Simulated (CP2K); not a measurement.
# MNDO run of SiO (SMILES O=[Si])

What is the vertical singlet–triplet gap of SiO at MNDO? 

The calculation is run with CP2K 2026.2.

3 further runs of the same task are left out: 3 set aside as unsound or not needed.

### Step 1. The system as given

SiO: 2 atoms, total charge 0, spin state singlet. As SMILES, `O=[Si]`. The shape is that of a PBE0-D4/def2-TZVP optimisation.

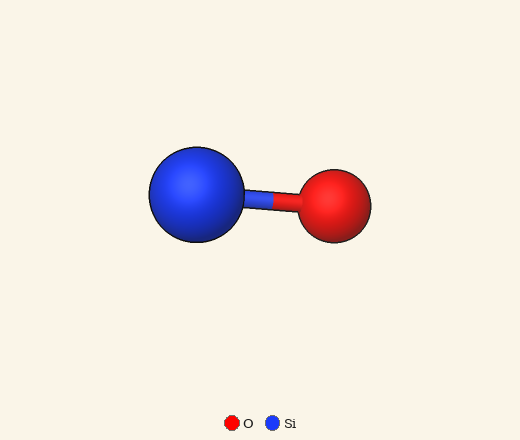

Viewed from a chosen angle; oxygen red, silicon blue.

### Step 2. The energy at MNDO

Input file calc.inp:

```
&GLOBAL
  PROJECT calc
  RUN_TYPE ENERGY
  PRINT_LEVEL MEDIUM
&END GLOBAL

&FORCE_EVAL
  METHOD Quickstep
  &DFT
    &QS
      METHOD MNDO
      EPS_DEFAULT 1.0E-10
      &SE
        &COULOMB
          CUTOFF [angstrom] 50
          RC_RANGE [angstrom] 0
        &END COULOMB
        &EXCHANGE
          CUTOFF [angstrom] 50
          RC_RANGE [angstrom] 0
        &END EXCHANGE
      &END SE
    &END QS
    # isolated system
    &POISSON
      PERIODIC NONE
      POISSON_SOLVER ANALYTIC
    &END POISSON
    # SCF settings
    &SCF
      SCF_GUESS ATOMIC
      EPS_SCF 1.0E-07
      MAX_SCF 80
      ADDED_MOS 8
      &DIAGONALIZATION
        ALGORITHM STANDARD
      &END DIAGONALIZATION
      &MIXING
        METHOD DIRECT_P_MIXING
        ALPHA 0.4
      &END MIXING
    &END SCF
    # extra output
    &PRINT
      &MOMENTS
        PERIODIC F
        REFERENCE COM
        MAX_MOMENT 1
      &END MOMENTS
      &MO ON
        ENERGIES T
        OCCUPATION_NUMBERS T
        NDIGITS 6
        &EACH
          QS_SCF 0
        &END EACH
        ADD_LAST NUMERIC
      &END MO
      &HIRSHFELD OFF
      &END HIRSHFELD
    &END PRINT
  &END DFT
  # structure
  &SUBSYS
    &CELL
      ABC 9.3 8.5 8.6
      PERIODIC NONE
    &END CELL
    &COORD
      O     -0.640700     0.231500    -0.324000
      Si     0.640700    -0.231500     0.324000
    &END COORD
    &TOPOLOGY
      &CENTER_COORDINATES
      &END CENTER_COORDINATES
    &END TOPOLOGY
  &END SUBSYS
&END FORCE_EVAL
```

Launch:

```sh
OMP_NUM_THREADS=1 cp2k.psmp -i calc.inp -o calc.out
```

The program printed, cut to the lines that bear on the results:

```text
CP2K| version string:                                       CP2K version 2026.2
[...]
 GLOBAL| Method name                                                        CP2K
[...]
 GLOBAL| Run type                                                         ENERGY
[...]
 *** WARNING in qs_environment.F:2210 :: More added MOs requested than     ***
 *** available. The full set of unoccupied MOs will be used. Use           ***
 *** 'ADDED_MOS -1' to always use all available MOs and to get rid of this ***
[...]
                             - Atoms:                                          2
[...]
                             - Spherical basis functions:                      8
[...]
 Number of electrons:                                                         10
[...]
     1 P_Mix/Diag. 0.40E+00    0.0     0.88867400       -13.2215369543 -1.32E+01
[...]
    15 DIIS/Diag.  0.81E-07    0.0     0.00000009       -15.0257668649 -3.55E-14
  *** SCF run converged in    15 steps ***
  Core-core repulsion energy [eV]:                            187.22241316209517
  Core Hamiltonian energy [eV]:                              -693.17285144586219
  Two-electron integral energy [eV]:                          194.15705676788698
  Electronic energy [eV]:                                    -596.09432306191866
  Total energy [eV]:                                         -408.87190989982349
  Atomic reference energy [eV]:                               407.99088536587465
  Heat of formation [kcal/mol]:                               -20.31691001590964
[...]
 SE_DIPOLE| Moment [Debye]         -2.55929815       0.92473470      -1.29422913
 SE_DIPOLE| Derivative [a.u.]       0.00000000       0.00000000       0.00000000
 ENERGY| Total FORCE_EVAL ( QS ) energy [hartree]            -15.025766864896514
[...]
```

Wall time 0.43 s (1 thread of Arm Neoverse N1, shared host); peak memory 0.13 GiB.

### Step 3. The triplet, same level

Input file molecule.inp:

```
&GLOBAL
 PROJECT_NAME molecule
 RUN_TYPE ENERGY
 PRINT_LEVEL MEDIUM
&END GLOBAL
&FORCE_EVAL
 METHOD QUICKSTEP
 &DFT
  MULTIPLICITY 3
  SPIN_POLARIZED T
  # Quickstep
  &QS
   METHOD MNDO
   EPS_DEFAULT 1.0E-10
   &SE
    &COULOMB
     CUTOFF [angstrom] 50
     RC_RANGE [angstrom] 0
    &END COULOMB
    &EXCHANGE
     CUTOFF [angstrom] 50
     RC_RANGE [angstrom] 0
    &END EXCHANGE
   &END SE
  &END QS
  # no periodic images
  &POISSON
   PERIODIC NONE
   POISSON_SOLVER ANALYTIC
  &END POISSON
  &SCF
   SCF_GUESS ATOMIC
   EPS_SCF 1.0E-07
   MAX_SCF 50
   &OT
    MINIMIZER CG
    PRECONDITIONER FULL_ALL
   &END OT
   &OUTER_SCF
    EPS_SCF 1.0E-07
    MAX_SCF 10
   &END OUTER_SCF
  &END SCF
  # extra output
  &PRINT
   &MOMENTS
    PERIODIC F
    REFERENCE COM
    MAX_MOMENT 1
   &END MOMENTS
   &MO_CUBES
    NLUMO 1
    NHOMO -1
    WRITE_CUBE F
   &END MO_CUBES
   &HIRSHFELD OFF
   &END HIRSHFELD
  &END PRINT
 &END DFT
 &SUBSYS
  # vacuum box
  &CELL
   ABC 9.3 8.5 8.6
   PERIODIC NONE
  &END CELL
  &COORD
   O     -0.640700     0.231500    -0.324000
   Si     0.640700    -0.231500     0.324000
  &END COORD
  &TOPOLOGY
   &CENTER_COORDINATES
   &END CENTER_COORDINATES
  &END TOPOLOGY
 &END SUBSYS
&END FORCE_EVAL
```

Launch:

```sh
OMP_NUM_THREADS=1 cp2k.psmp molecule.inp > molecule.out
```

The program printed, cut to the lines that bear on the results:

```text
CP2K| version string:                                       CP2K version 2026.2
[...]
 GLOBAL| Method name                                                        CP2K
[...]
 GLOBAL| Run type                                                         ENERGY
[...]
                             - Atoms:                                          2
[...]
                             - Spherical basis functions:                      8
[...]
 Number of electrons:                                                          6
[...]
     1 OT CG       0.15E+00    0.0     0.28184197       -13.7765831852 -1.38E+01
[...]
    38 OT CG       0.42E+00    0.0     0.00000004       -14.8785480299 -1.92E-13
  *** SCF run converged in    38 steps ***
  Core-core repulsion energy [eV]:                            187.22241316209517
  Core Hamiltonian energy [eV]:                              -674.91958862839749
  Two-electron integral energy [eV]:                          165.66258759383936
  Electronic energy [eV]:                                    -592.08829483147792
  Total energy [eV]:                                         -404.86588166938270
  Atomic reference energy [eV]:                               407.99088536587465
  Heat of formation [kcal/mol]:                                72.06430292745466
[...]
 SE_DIPOLE| Moment [Debye]         -3.58171588       1.29415879      -1.81126312
 SE_DIPOLE| Derivative [a.u.]       0.00000000       0.00000000       0.00000000
 *** WARNING in qs_scf_post_se.F:140 :: Printing of MO cube files not ***
 *** implemented for Semi-Empirical method.                           ***
 ENERGY| Total FORCE_EVAL ( QS ) energy [hartree]            -14.878548029883991
[...]
```

It took 1.5 s on 1 thread of Arm Neoverse N1, shared host; peak memory 0.14 GiB.

### Step 4. Outcome

Level: MNDO.

| quantity | value |
| --- | --- |
| singlet: total energy | -15.02577 Eh |
| singlet: dipole moment | 3.01 D |
| singlet: HOMO energy | -10.67 eV |
| singlet: LUMO energy | 1.20 eV |
| singlet: HOMO–LUMO gap | 11.88 eV |
| singlet: heat of formation | -20.3 kcal/mol |
| triplet: total energy | -14.87855 Eh |
| triplet: dipole moment | 4.22 D |
| triplet: heat of formation | 72.1 kcal/mol |
| vertical energy of the triplet above the singlet | 4.006 eV |

In words: At this shape the triplet lies 4.01 eV (387 kJ/mol) above the singlet.
